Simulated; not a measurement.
**Geometry relaxation of Zn7Ga15YO32 (part 1 of 2)**

System: Zn7Ga15YO32 (defect cell, 55 atoms in the cell).
Method: DFT, PBEsol, PAW, plane waves.

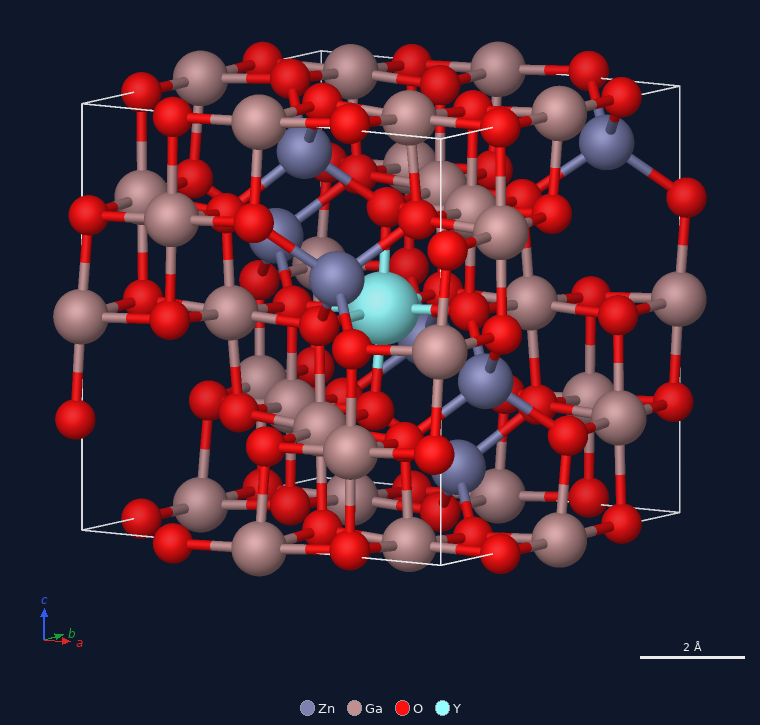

**Figure 1.** The structure as given in the input (ball-and-stick view of the cell of the calculation, seen at an oblique angle).

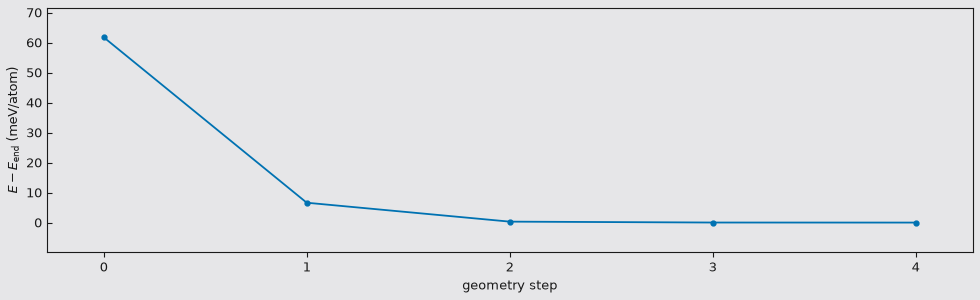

**Figure 2.** Progress of the relaxation, step by step (the first geometry is step 0 here and step 1 in the log).

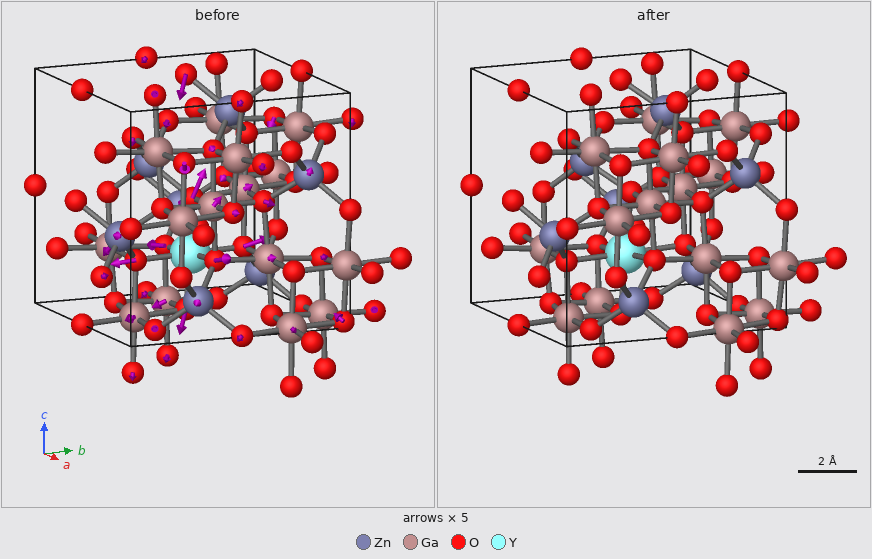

**Figure 3.** Before (left) and after (right) the relaxation, at one scale (ball-and-stick view of the cell of the calculation (origin shifted), seen slightly off an axis). The pink arrows give the displacements, magnified 5 times. The atom that moves furthest is O39 (0.24 Å). By element the largest moves are O 0.24 Å, Ga 0.12 Å, Zn 0.07 Å, Y 0.04 Å. The lattice vectors keep their values. Among the contacts that change: O42–Y55 1.952 → 2.206 Å, O39–Y55 1.975 → 2.206 Å, O41–Y55 1.993 → 2.206 Å, O36–Y55 2.003 → 2.188 Å. Among the angles that change: O39–Ga19–O42 83.1° → 93.1°, O39–Ga22–O41 84.1° → 93.0°, Zn3–O39–Y55 122.6° → 114.0°. After 4 geometry steps the energy has fallen by 61.7 meV per atom. The largest force component goes from 5.9 to 0.011 eV/Å. (Atoms are counted from 1 in the order of the input.)

These pictures come from the run below.

The input
```yaml
crystal:
  lattice:
    - [8.340016, 0.000000, 0.000000]
    - [0.000000, 8.340016, 0.000000]
    - [0.000000, 0.000000, 8.340016]
  atoms:
    - { symbol: Zn, position: [0.874174, 0.376373, 0.374646] }
    - { symbol: Zn, position: [0.372831, 0.875982, 0.371953] }
    - { symbol: Zn, position: [0.372979, 0.370449, 0.873657] }
    - { symbol: Zn, position: [0.877259, 0.877758, 0.872900] }
    - { symbol: Zn, position: [0.630032, 0.627364, 0.121755] }
    - { symbol: Zn, position: [0.624122, 0.128883, 0.624588] }
    - { symbol: Zn, position: [0.125614, 0.621840, 0.623799] }
    - { symbol: Ga, position: [0.495976, 0.996430, 0.998096] }
    - { symbol: Ga, position: [0.747347, 0.246932, 0.997982] }
    - { symbol: Ga, position: [0.748875, 0.999305, 0.245093] }
    - { symbol: Ga, position: [0.999545, 0.496609, 0.998025] }
    - { symbol: Ga, position: [0.249995, 0.749088, 0.002709] }
    - { symbol: Ga, position: [0.999228, 0.996721, 0.501025] }
    - { symbol: Ga, position: [0.249815, 0.247153, 0.500138] }
    - { symbol: Ga, position: [0.249276, 0.502008, 0.249913] }
    - { symbol: Ga, position: [0.499839, 0.248539, 0.247967] }
    - { symbol: Ga, position: [0.749063, 0.750925, 0.501999] }
    - { symbol: Ga, position: [0.248788, 0.001856, 0.749085] }
    - { symbol: Ga, position: [0.754048, 0.496674, 0.747207] }
    - { symbol: Ga, position: [0.998979, 0.746490, 0.253707] }
    - { symbol: Ga, position: [0.000850, 0.250203, 0.749591] }
    - { symbol: Ga, position: [0.498839, 0.749591, 0.750730] }
    - { symbol: O, position: [0.508223, 0.006858, 0.236941] }
    - { symbol: O, position: [0.740692, 0.237264, 0.238492] }
    - { symbol: O, position: [0.512584, 0.236192, 0.014916] }
    - { symbol: O, position: [0.737735, 0.012731, 0.012175] }
    - { symbol: O, position: [0.010331, 0.516199, 0.240746] }
    - { symbol: O, position: [0.237060, 0.737198, 0.238711] }
    - { symbol: O, position: [0.010559, 0.740459, 0.007159] }
    - { symbol: O, position: [0.238290, 0.513274, 0.014547] }
    - { symbol: O, position: [0.012820, 0.008742, 0.738364] }
    - { symbol: O, position: [0.241047, 0.240718, 0.733421] }
    - { symbol: O, position: [0.011120, 0.238957, 0.512873] }
    - { symbol: O, position: [0.237211, 0.010985, 0.511591] }
    - { symbol: O, position: [0.260687, 0.264851, 0.265359] }
    - { symbol: O, position: [0.488652, 0.488218, 0.260399] }
    - { symbol: O, position: [0.487875, 0.259569, 0.486939] }
    - { symbol: O, position: [0.258563, 0.492084, 0.486549] }
    - { symbol: O, position: [0.510696, 0.508703, 0.736356] }
    - { symbol: O, position: [0.739119, 0.732971, 0.746416] }
    - { symbol: O, position: [0.513755, 0.739732, 0.510803] }
    - { symbol: O, position: [0.736927, 0.514341, 0.511280] }
    - { symbol: O, position: [0.763730, 0.759101, 0.263603] }
    - { symbol: O, position: [0.990027, 0.987150, 0.260423] }
    - { symbol: O, position: [0.986282, 0.762598, 0.490526] }
    - { symbol: O, position: [0.763018, 0.984507, 0.489118] }
    - { symbol: O, position: [0.762153, 0.261304, 0.759238] }
    - { symbol: O, position: [0.985291, 0.486369, 0.763202] }
    - { symbol: O, position: [0.991680, 0.261204, 0.993767] }
    - { symbol: O, position: [0.761098, 0.493866, 0.986264] }
    - { symbol: O, position: [0.260198, 0.763867, 0.762502] }
    - { symbol: O, position: [0.486226, 0.987972, 0.762136] }
    - { symbol: O, position: [0.488791, 0.764683, 0.988996] }
    - { symbol: O, position: [0.260628, 0.989255, 0.991819] }
    - { symbol: Y, position: [0.503543, 0.501266, 0.499754] }
  symmetry: { detect: false }
kpoints:
  mp_grid: { grid: [1, 1, 1], shift: [0.25, 0.25, 0.25] }
hamiltonian:
  xc: pbesol
scf:
  occupations: { method: fermi_dirac, width: 0.01 }
relax:
  f_tol: 0.03
  max_steps: 80
  escape_saddle: false
  adjacent_minimum: "off"
output:
  forces: true
  eigenvalues: true
  populations: true
```

Run as:
```bash
dft run in.yaml --threads 8 --pin off --max-ram 13300MiB --runs-dir r --events-out ev --progress --plain
```

Log
```
Pseudopotentials: kind: paw
Functional definition: PBEsol
  exchange = pbesol_x
  correlation = pbesol_c
Crystal: 55 atoms, lattice volume = 580.097 Å³
Basis set: ecut = 420 eV, 11363 PW (Γ), exchange–correlation on 120×120×120 points (8 copies of the dense FFT grid, shifted against one another)
Bands: 296, of which v1, the nominal top of the filled ones, is band 241 counted from 1 (240 counted from 0)
Symmetry: 1 space group operations
k-points: 1
Non-local potential: Zn, projectors of the file, l = 0: 2, l = 1: 2, l = 2: 3, l = 3: 1
Non-local potential: Ga, projectors of the file, l = 0: 2, l = 1: 2, l = 2: 3, l = 3: 1
Non-local potential: O, projectors of the file, l = 0: 2, l = 1: 2, l = 2: 1
Non-local potential: Y, projectors of the file, l = 0: 3, l = 1: 2, l = 2: 2, l = 3: 1
PAW form: soft (Blöchl's): semilocal exchange-correlation on the pseudo side does not see the compensation charge
PAW frozen core: Zn, regenerated for the run's functional, and the local potential with it (the file was generated under x = pbe(κ = 0.804, μ = 0.2195149727645171), c = pbe(β = 0.06672455060314922))
PAW frozen core: Ga, regenerated for the run's functional, and the local potential with it (the file was generated under x = pbe(κ = 0.804, μ = 0.2195149727645171), c = pbe(β = 0.06672455060314922))
PAW frozen core: O, regenerated for the run's functional, and the local potential with it (the file was generated under x = pbe(κ = 0.804, μ = 0.2195149727645171), c = pbe(β = 0.06672455060314922))
PAW frozen core: Y, regenerated for the run's functional, and the local potential with it (the file was generated under x = pbe(κ = 0.804, μ = 0.2195149727645171), c = pbe(β = 0.06672455060314922))
PAW one-centre angular grid: Zn, 590 points (default); XC on 64 Gauss nodes
PAW one-centre angular grid: Ga, 590 points (default); XC on 64 Gauss nodes
PAW one-centre angular grid: O, 110 points (default); XC on 64 Gauss nodes
PAW one-centre angular grid: Y, 590 points (default); XC on 64 Gauss nodes
Initial density: superposition of atomic densities (neutral atoms: chi_scale 0, normalization atom), corrected by the library's trained network
Initial wavefunctions: pseudopotential atomic-orbital guess
Functional: x = pbesol(κ = 0.804, μ = 0.12345679012345678), c = pbesol(β = 0.046)
SCF iter   1: F=—  HF=-100871.996254 eV  |F-HF|=—  |Δ(HF+E_count)|=         —  Δρ=3.47e-2  dr2=8.73e0  ethr=1.77e-3  ⟨swp⟩=6.0  Hψ=1046  notcnv=0  defer=41
preconditioner: auto → LDOS  [insulator: Δε(μ)=0.091 eV  Ē_g=16.378 eV  σ=0.010 eV  W_gap=0.98  n_scr=178 (ndim 8)  ℏωp=33.8 eV  f_vac=0.044  D(μ)=4.15/eV (n_scr^D=18)  ε∞_Penn≈5.3  β→1.0]
SCF iter   2: F=—  HF=-100872.174137 eV  |F-HF|=—  |Δ(HF+E_count)|=   1.78e-1  Δρ=4.84e-2  dr2=1.59e1  ethr=1.77e-3  ⟨swp⟩=2.0  Hψ=577  notcnv=0  defer=50
SCF iter   3: F=—  HF=-100871.269283 eV  |F-HF|=—  |Δ(HF+E_count)|=   9.05e-1  Δρ=2.73e-2  dr2=4.80e0  ethr=1.77e-3  ⟨swp⟩=2.0  Hψ=381  notcnv=0  defer=50
SCF iter   4: F=—  HF=-100871.088129 eV  |F-HF|=—  |Δ(HF+E_count)|=   1.81e-1  Δρ=1.71e-2  dr2=2.30e0  ethr=9.95e-4  ⟨swp⟩=1.0  Hψ=246  notcnv=0  defer=50
SCF iter   5: F=—  HF=-100871.070259 eV  |F-HF|=—  |Δ(HF+E_count)|=   1.79e-2  Δρ=1.74e-2  dr2=1.94e0  ethr=4.77e-4  ⟨swp⟩=1.0  Hψ=341  notcnv=0  defer=50
SCF iter   6: F=—  HF=-100871.020560 eV  |F-HF|=—  |Δ(HF+E_count)|=   4.97e-2  Δρ=1.03e-2  dr2=8.01e-1  ethr=4.03e-4  ⟨swp⟩=1.0  Hψ=246  notcnv=0  defer=50
SCF iter   7: F=—  HF=-100870.997747 eV  |F-HF|=—  |Δ(HF+E_count)|=   2.28e-2  Δρ=7.42e-3  dr2=4.34e-1  ethr=1.66e-4  ⟨swp⟩=2.0  Hψ=249  notcnv=0  defer=50
SCF iter   8: F=—  HF=-100870.990538 eV  |F-HF|=—  |Δ(HF+E_count)|=   7.21e-3  Δρ=2.81e-3  dr2=6.10e-2  ethr=8.99e-5  ⟨swp⟩=1.0  Hψ=246  notcnv=0  defer=50
SCF iter   9: F=—  HF=-100870.990047 eV  |F-HF|=—  |Δ(HF+E_count)|=   4.90e-4  Δρ=3.82e-3  dr2=8.58e-2  ethr=1.27e-5  ⟨swp⟩=1.0  Hψ=246  notcnv=0  defer=50
SCF iter  10: F=—  HF=-100870.988288 eV  |F-HF|=—  |Δ(HF+E_count)|=   1.76e-3  Δρ=2.43e-3  dr2=4.05e-2  ethr=1.27e-5  ⟨swp⟩=1.0  Hψ=246  notcnv=0  defer=50
SCF iter  11: F=—  HF=-100870.986811 eV  |F-HF|=—  |Δ(HF+E_count)|=   1.48e-3  Δρ=1.77e-3  dr2=1.97e-2  ethr=8.41e-6  ⟨swp⟩=1.0  Hψ=246  notcnv=0  defer=50
SCF iter  12: F=—  HF=-100870.986422 eV  |F-HF|=—  |Δ(HF+E_count)|=   3.89e-4  Δρ=1.41e-3  dr2=1.24e-2  ethr=4.08e-6  ⟨swp⟩=1.0  Hψ=341  notcnv=0  defer=50
SCF iter  13: F=—  HF=-100870.985609 eV  |F-HF|=—  |Δ(HF+E_count)|=   8.13e-4  Δρ=8.26e-4  dr2=6.08e-3  ethr=2.57e-6  ⟨swp⟩=1.0  Hψ=246  notcnv=0  defer=50
SCF iter  14: F=—  HF=-100870.985254 eV  |F-HF|=—  |Δ(HF+E_count)|=   3.55e-4  Δρ=5.51e-4  dr2=2.69e-3  ethr=1.26e-6  ⟨swp⟩=1.0  Hψ=246  notcnv=0  defer=50
SCF iter  15: F=—  HF=-100870.985068 eV  |F-HF|=—  |Δ(HF+E_count)|=   1.86e-4  Δρ=3.24e-4  dr2=7.73e-4  ethr=5.58e-7  ⟨swp⟩=2.0  Hψ=260  notcnv=0  defer=50
SCF iter  16: F=—  HF=-100870.985068 eV  |F-HF|=—  |Δ(HF+E_count)|=   2.10e-7  Δρ=2.15e-4  dr2=2.86e-4  ethr=1.60e-7  ⟨swp⟩=1.0  Hψ=246  notcnv=0  defer=50
SCF iter  17: F=—  HF=-100870.985055 eV  |F-HF|=—  |Δ(HF+E_count)|=   1.28e-5  Δρ=1.38e-4  dr2=1.41e-4  ethr=5.94e-8  ⟨swp⟩=1.0  Hψ=246  notcnv=0  defer=50
SCF iter  18: F=—  HF=-100870.985045 eV  |F-HF|=—  |Δ(HF+E_count)|=   9.90e-6  Δρ=1.35e-4  dr2=1.38e-4  ethr=2.92e-8  ⟨swp⟩=1.0  Hψ=246  notcnv=0  defer=50
SCF iter  19: F=—  HF=-100870.985043 eV  |F-HF|=—  |Δ(HF+E_count)|=   1.99e-6  Δρ=9.96e-5  dr2=7.32e-5  ethr=2.87e-8  ⟨swp⟩=1.0  Hψ=246  notcnv=0  defer=50
SCF iter  20: F=—  HF=-100870.985037 eV  |F-HF|=—  |Δ(HF+E_count)|=   5.72e-6  Δρ=6.14e-5  dr2=3.45e-5  ethr=1.52e-8  ⟨swp⟩=2.0  Hψ=260  notcnv=0  defer=50
relax step   1: F+E_penalty+E_count = -100870.98501623 eV  Δ(F+E_penalty+E_count) = +0.000e0 eV  max|allowed force component| = 5.888e0 eV/Å  Δτ_max = 0.0000 Å  (21 SCF iters, dr2 threshold 2.25e-5 eV, accepted)
Initial density: handed on by an earlier stage of this run
Initial wavefunctions: those handed on with the density
preconditioner: auto → LDOS  [metal: Δε(μ)=0.013 eV  Ē_g=16.460 eV  σ=0.010 eV  W_gap=0.31  n_scr=178 (ndim 8)  ℏωp=33.8 eV  f_vac=0.038  D(μ)=96.62/eV (n_scr^D=1646)  β→1.0]
relax step   2: F+E_penalty+E_count = -100874.01660609 eV  Δ(F+E_penalty+E_count) = -3.032e0 eV  max|allowed force component| = 8.293e-1 eV/Å  Δτ_max = 0.1831 Å  (17 SCF iters, dr2 threshold 1.00e-4 eV, accepted)
preconditioner: auto → LDOS  [metal: Δε(μ)=0.009 eV  Ē_g=16.455 eV  σ=0.010 eV  W_gap=0.22  n_scr=178 (ndim 8)  ℏωp=33.8 eV  f_vac=0.040  D(μ)=120.86/eV (n_scr^D=2300)  β→1.0]
relax step   3: F+E_penalty+E_count = -100874.36333608 eV  Δ(F+E_penalty+E_count) = -3.467e-1 eV  max|allowed force component| = 1.355e-1 eV/Å  Δτ_max = 0.0827 Å  (17 SCF iters, dr2 threshold 4.30e-5 eV, accepted)
preconditioner: auto → LDOS  [metal: Δε(μ)=0.003 eV  Ē_g=16.430 eV  σ=0.010 eV  W_gap=0.07  n_scr=178 (ndim 8)  ℏωp=33.8 eV  f_vac=0.040  D(μ)=99.71/eV (n_scr^D=1742)  β→1.0]
SCF iter  15: F=—  HF=-100874.379638 eV  |F-HF|=—  |Δ(HF+E_count)|=   1.73e-7  Δρ=1.52e-5  dr2=1.69e-6  ethr=2.38e-10  ⟨swp⟩=12.0  Hψ=1377  notcnv=0
SCF iter  16: F=-100874.379637 eV  HF=-100874.379638 eV  |F-HF|=6.41e-7  |Δ(HF+E_count)|=   1.01e-7  Δρ=9.94e-6  dr2=7.16e-7  ethr=2.38e-10  ⟨swp⟩=2.0  Hψ=781  notcnv=0
SCF 4 converged in 16 iterations: F = -100874.379637 eV  dr2 = 7.16e-7
  greatest PAW one-centre occupation: 0.998 electrons in one spin orbital (limit 2), on the Ga atom at site 7 (counted from 0), in its partial waves of l = 2
relax step   4: F+E_penalty+E_count = -100874.37963713 eV  Δ(F+E_penalty+E_count) = -1.630e-2 eV  max|allowed force component| = 4.973e-2 eV/Å  Δτ_max = 0.0163 Å  (16 SCF iters, dr2 threshold 1.15e-6 eV, accepted)
```

Run time: the PBEsol relaxation behind this (55 atoms in its input) took 40 s of wall time on 8 threads of Intel Xeon 6975P-C. The host was shared, and the program was a development build.
